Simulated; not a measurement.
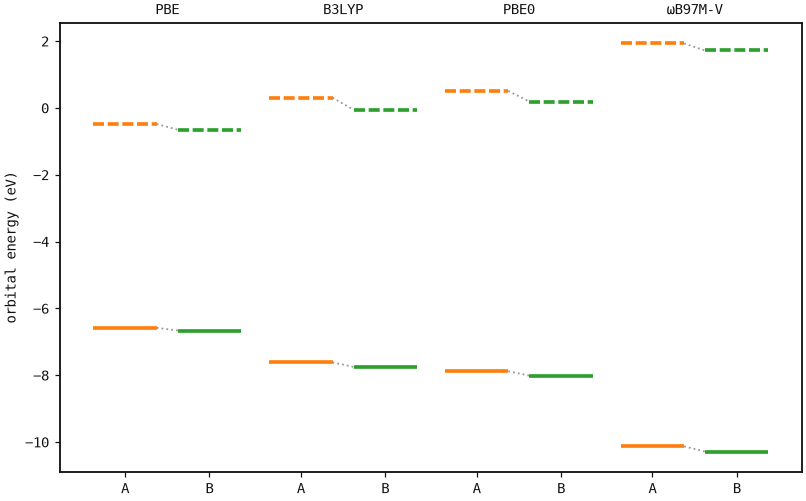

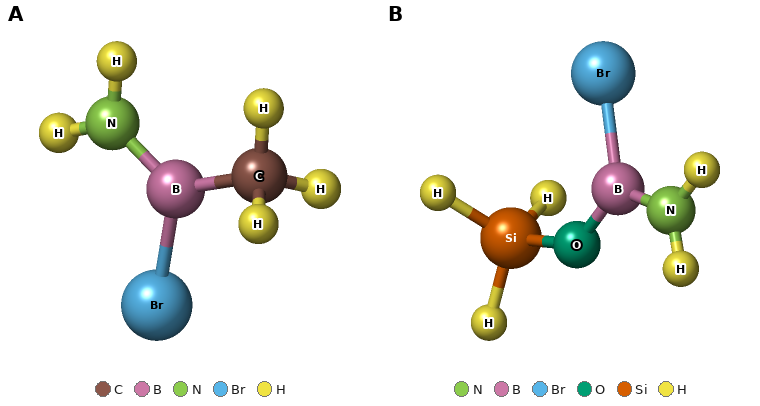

One change: A, CH₅BBrN (SMILES CB(N)Br), becomes B, BSiNH₅OBr (SMILES NB(Br)O[SiH3]). CH₃ on B is replaced by SiH₃O (bound through O). HOMO (solid) and LUMO (dashed) computed in def2-TZVPP at PBE0-D4/def2-TZVP geometries, both minima by their frequencies, gas phase. Empty levels above zero depend strongly on the basis.

What does the change do to HOMO and LUMO?

Answer. PBE: the HOMO falls by 0.08 eV, the LUMO falls by 0.17 eV, and the separation goes from 6.10 to 6.01 eV. B3LYP: the HOMO falls by 0.13 eV, the LUMO falls by 0.36 eV, and the separation goes from 7.92 to 7.70 eV. PBE0: the HOMO falls by 0.13 eV, the LUMO falls by 0.32 eV, and the separation goes from 8.39 to 8.20 eV. ωB97M-V: the HOMO falls by 0.15 eV, the LUMO falls by 0.21 eV, and the separation goes from 12.06 to 12.00 eV.

Do the functionals agree on the effect?

Answer. They agree on the direction for both levels; the HOMO shift lies between −0.15 and −0.08 eV and the LUMO shift between −0.36 and −0.17 eV, while the separations themselves differ by up to 6.0 eV between functionals.

Caveats: one conformer of each flexible molecule.
